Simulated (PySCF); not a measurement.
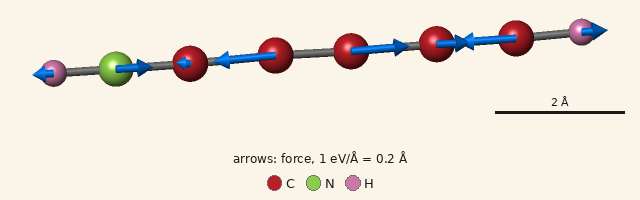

Starting geometry of C$_{5}$H$_{2}$N (charge +1) with the computed forces as blue arrows. Style: ball-and-stick. Shown at a tilt.

The start comes from GFN2-xTB. Its atoms were then displaced at random by about 0.01 Å.

These are results of PBE0-D3(BJ)/def2-SVP geometry optimisation, gas phase (PySCF), not measurements. 

Q: What follows when this structure is relaxed?

A: It isn't relaxed: the largest force vector, on a C atom, is 4.92 eV/Å. The final displacements follow the starting forces only in part (cosine between the two patterns 0.57). Over 6 geometry steps the energy falls by 4.93 kcal/mol. The largest move after the best rigid fit is that of an H atom, 0.046 Å. Largest moves by element: H 0.046 Å, C 0.028 Å, N 0.009 Å. Among the contacts that change: C–H 1.036 → 1.082 Å, C–C 1.189 → 1.233 Å, H–N 0.981 → 1.014 Å, C–C 1.246 → 1.221 Å. Bond angles that change, for instance: C–C–C 177.2° → 179.9°.

Time and hardware: the PBE0-D3(BJ)/def2-SVP geometry optimisation behind this (8 atoms in its input) took 14 s (wall time) on one thread of Arm Neoverse V2, with a peak memory of 0.37 GiB. The host was shared, so the time is rough.
